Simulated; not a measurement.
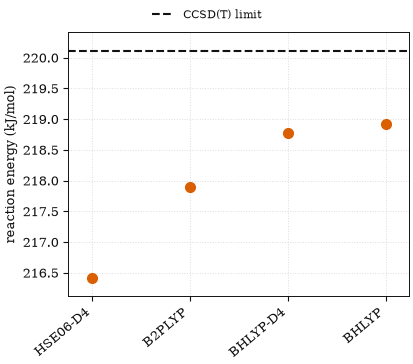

Electronic reaction energy of C₂H₈BFSi (CB(C)[SiH2]F) → C₂H₈BFSi (BC[SiH2]CF) (SMILES in brackets) at several levels (functionals in def2-TZVPP unless a basis is named), isolated molecules at PBE0-D4 triple-zeta geometries, minima by their frequencies, no zero-point or thermal terms. The line is frozen-core CCSD(T) at the basis limit (MP2 extrapolated from triple and quadruple zeta, plus CCSD(T) less MP2 in a smaller set). B2PLYP holds a correlation term that converges slowly with the basis, so part of the distance to the limit is basis error. No dispersion term is added to B2PLYP and BHLYP.

### Which level comes closest to the line (CCSD(T) limit), and which misses most?

Closest BHLYP (218.9 kJ/mol), against 220.1 kJ/mol; farthest HSE06-D4 (216.4 kJ/mol).

### What do zero-point energy and temperature add?

Zero-point change −4.1 kJ/mol; at 298.15 K and 1 bar the CCSD(T) limit plus thermal terms gives an enthalpy of reaction of 214.7 and a free energy of 217.3 kJ/mol (harmonic PBE0-D4 modes, ideal gas).

Caveats: one conformer of each flexible molecule.
